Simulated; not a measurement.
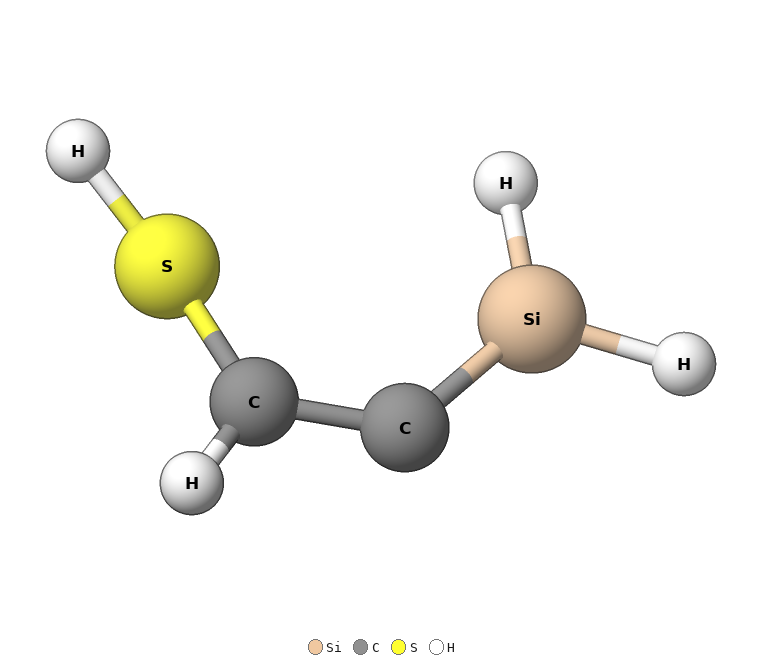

The picture shows the input geometry.

Input file:

```yaml
crystal:
  periodic: [false, false, false]
  atoms:
    - {symbol: Si, position_ang: [-0.549891, 1.203561, -0.491703]}
    - {symbol: C, position_ang: [0.608735, 0.014489, -0.013559]}
    - {symbol: C, position_ang: [0.316627, -1.270999, 0.521862]}
    - {symbol: S, position_ang: [-1.159331, -1.921891, 0.794582]}
    - {symbol: H, position_ang: [-0.051479, 2.486532, -1.029703]}
    - {symbol: H, position_ang: [-2.015656, 1.085109, -0.420624]}
    - {symbol: H, position_ang: [-2.179505, -2.510646, 1.474445]}
    - {symbol: H, position_ang: [1.193091, -1.874307, 0.771412]}
basis:
  gaussian: {orbitals: def2-SVP}
hamiltonian: {xc: pbe, dispersion: d4}
relax: {f_tol: 0.03, max_steps: 250}
```

Command:

```sh
dft run in.yaml --threads 2 --pin off --events-out ev --progress --plain --max-ram 4352MiB
```

Result (its end):

```
mean field -20830.48672695 eV, -765.5062678043 hartree, gradient 2.6e-5 eV, S^2 0.000000; 1 other end points of the search recorded, 0 dependent functions left out
the calculation of the forces begins
reference -20830.48675966 eV, -765.5062690066 hartree; 23, 23 occupied and 61, 61 virtual orbitals, 949 factors
Total energy: -20830.67195715 eV, -765.5130748887 hartree
Atom 0 at    -0.518566     1.394093    -0.783674 Å, force    -0.006413     0.021323    -0.013552 eV/Å
Atom 1 at    -0.346442    -0.116997    -0.031938 Å, force     0.004309    -0.022994     0.006210 eV/Å
Atom 2 at    -0.248108    -1.293615     0.574269 Å, force     0.007322    -0.018166     0.001891 eV/Å
Atom 3 at    -1.396849    -1.880170     1.797562 Å, force     0.015881    -0.005124    -0.006174 eV/Å
Atom 4 at     0.141711     2.624545    -0.249648 Å, force    -0.004176    -0.004690    -0.004733 eV/Å
Atom 5 at    -1.266276     1.558502    -2.068297 Å, force     0.008406     0.001842     0.011170 eV/Å
Atom 6 at    -0.779015    -3.074682     2.021172 Å, force    -0.004263     0.009593    -0.003071 eV/Å
Atom 7 at     0.576136    -1.999828     0.347266 Å, force    -0.021066     0.018216     0.008259 eV/Å
Dipole moment:     0.133422    -0.135018    -0.025109 e Å
```

Timing: the calculation behind this (8 atoms in its input) took 27 s (wall time) on 2 threads of Intel Xeon Platinum 8223CL. The host was shared with other jobs. The program was a development build.
